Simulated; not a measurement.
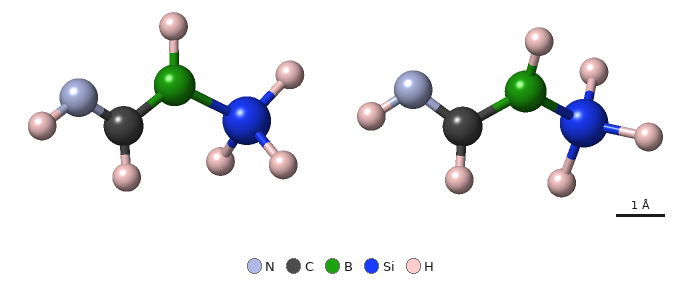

Two geometries of CH$_{6}$BNSi (coarse preliminary run), drawn at one scale. One is the start of a relaxation, the other its converged end. Style: ball-and-stick. Shown at a tilt.

Theory: RKS PBE-D4/def2-SVP. Settings: force threshold 0.03 eV/Å; at most 200 steps.

Which one is relaxed?

Answer. The right one is the relaxed one. The start comes from a force field. The energy falls by 0.416 eV in 34 accepted moves (39 points after the start). The largest force component goes from 3.6 to 0.026 eV/Å. The line search rejected the trial steps at points 2, 8, 15, 21, 27 of the run, counted from 0. The forces were under the threshold at step 6 (counted from 0), but the run went on from there. An H atom moves most after the best rigid fit: 1.15 Å. Largest moves by element: H 1.15 Å, B 0.52 Å, N 0.40 Å, C 0.16 Å, Si 0.10 Å. Some distances before and after: H–Si 1.421 → 1.509 Å, B–Si 1.940 → 2.027 Å, H–N 1.094 → 1.040 Å, C–N 1.253 → 1.295 Å. Among the angles between lasting bonds that change: C–N–H 118.6° → 110.8°, B–Si–H 107.0° → 114.8°, B–Si–H 115.0° → 110.6°. Among other motions, groups turn about B–Si by about 60°, B–C by about 40°.

The run behind this (10 atoms in its input) took 1.8 min of wall time on 2 threads of Arm Neoverse N1. Launch command: `dft run in.yaml --threads 2 --pin off --events-out ev --progress --plain --max-ram 4352MiB`. The host was shared, and the program was a development build.
